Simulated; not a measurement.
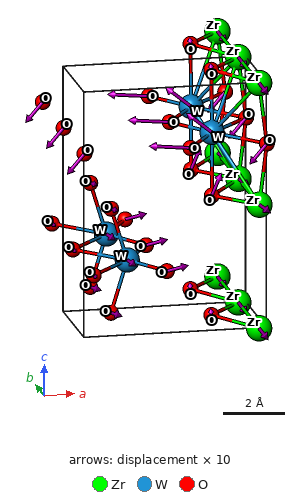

A relaxation of solid ZrWO4 (a generated structure, set up in Pm) (coarse preliminary run). The starting structure is drawn; purple arrows show the displacements (the part carried along by the change of the cell is left out), magnified 10 times.

The picture is a ball-and-stick view of the cell of the calculation, repeated 1 × 2 × 1 with one cell outlined, seen slightly off an axis.

Computed with an electronic-structure code, DFT PBE, scalar-relativistic, plane waves, PAW. (plane-wave cutoff 420 eV; k-point mesh 4 × 6 × 2; occupations gaussian; smearing width 0.1 eV; no spin polarisation; cell and atoms relaxed; force threshold 0.04 eV/Å; at most 70 steps)

**What did the optimiser do to the structure, and how much energy did it gain?**

The largest move relative to the cell is that of an O atom, 0.14 Å roughly along −a. Largest moves by element: O 0.14 Å, W 0.12 Å, Zr 0.05 Å. Cell: a 6.225 → 6.155 Å (−1.1 %), b 3.239 → 3.218 Å (−0.7 %), c 8.496 → 8.542 Å (+0.5 %), β 90.3° → 90.1°. Volume −1.3 %. Among the contacts that change: W–Zr 2.957 → 3.084 Å, O–Zr 2.224 → 2.262 Å, O–W 2.175 → 2.138 Å, O–Zr 2.115 → 2.080 Å. Among the angles between lasting bonds that change: Zr–O–W 86.0° → 91.5°, Zr–O–Zr 165.9° → 171.3°, Zr–O–W 88.3° → 93.3°. The space group stays Pm (No. 6). Over 9 accepted moves (10 points after the start) the energy falls by 4.7 meV per atom. The largest force component goes from 0.37 to 0.029 eV/Å. The pressure goes from 0.20 to −0.11 GPa. The SCF was repeated once at an unchanged geometry on a basis and grid sized afresh for the cell, which shifted the energy by 0.6 meV per atom at most. The run took 2.6 min on 1 thread of Intel(R) Xeon(R) 6975P-C (Granite Rapids), with other jobs on the host, peak memory 0.62 GiB.

Limits of the set-up: the k-point mesh is coarse for a cell with partly filled bands.
